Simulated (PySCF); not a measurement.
Input

```
{"job": {"kind": "inter", "xc": "PBE0", "basis": "def2-SVP", "disp": "d3bj", "pairs": false}, "charge": 0, "multiplicity": 1, "parts": [{"atoms": "0-1", "charge": 0, "multiplicity": 1}, {"atoms": "2-7", "charge": 0, "multiplicity": 1}, {"atoms": "8-13", "charge": 0, "multiplicity": 1}, {"atoms": "14-19", "charge": 0, "multiplicity": 1}, {"atoms": "20-25", "charge": 0, "multiplicity": 1}]}
Ga    -1.459164     1.249325     1.158819
Cl    -0.838880    -1.032549     1.385870
C     -0.573162    -3.729284    -0.628837
C     -1.827282    -3.542878    -1.276503
N     -2.848388    -3.375154    -1.771498
H     -0.419145    -2.879883     0.050614
H     -0.584906    -4.654645    -0.055336
H      0.226171    -3.768589    -1.366931
C     -3.493501    -0.388353    -2.648969
C     -2.448152     0.275880    -1.936544
N     -1.604208     0.817870    -1.379042
H     -3.394146    -0.195795    -3.717494
H     -3.423411    -1.462554    -2.463288
H     -4.455295    -0.024449    -2.290063
C      0.775238    -0.662077     4.434294
C      0.076210     0.508529     4.001795
N     -0.487705     1.434172     3.622991
H      0.676716    -1.412413     3.645570
H      1.828129    -0.428158     4.591487
H      0.340056    -1.039797     5.357512
C     -4.088364    -2.317585     1.197508
C     -4.024882    -0.913341     0.949215
N     -3.942129     0.214695     0.756087
H     -4.163542    -2.849866     0.249922
H     -3.159510    -2.604216     1.691188
H     -4.941369    -2.554150     1.830545
```

Run with:

```sh
OMP_NUM_THREADS=1 python cluster_run.py task.json out
```

Geometry: GFN2-xTB.

Computed with PySCF, PBE0-D3(BJ)/def2-SVP, SCF density, gas phase.

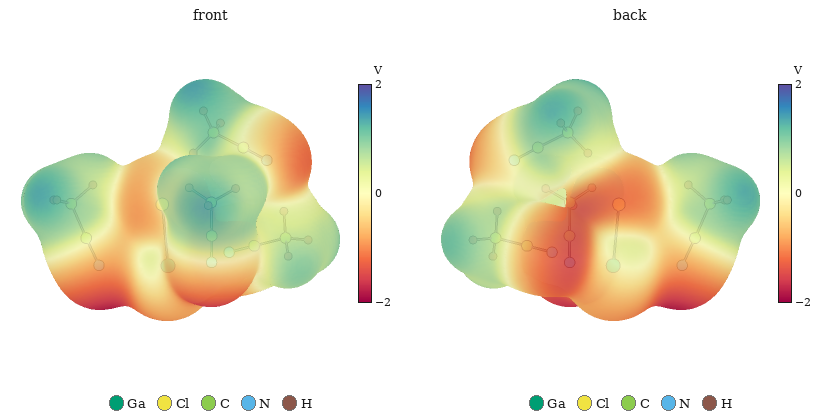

C8H12ClGaN4. The electrostatic potential painted on the density surface at 0.002 e/bohr³, seen from the front and from behind; red is negative and blue positive.

### Describe the electrostatic potential map.

The most negative region (about −1.7 V) lies over N17, the most positive (about +1.3 V) over the H atoms. N17 is a likely acceptor of a hydrogen bond.

### What dipole moment does the calculation give?

Its dipole moment is 5.60 D.

Timing: the PySCF run behind this (26 atoms in its input) took 2.9 min (wall time) on one thread of Arm Neoverse V1, with a peak memory of 1.2 GiB. The host was shared with other jobs, which can slow a run.
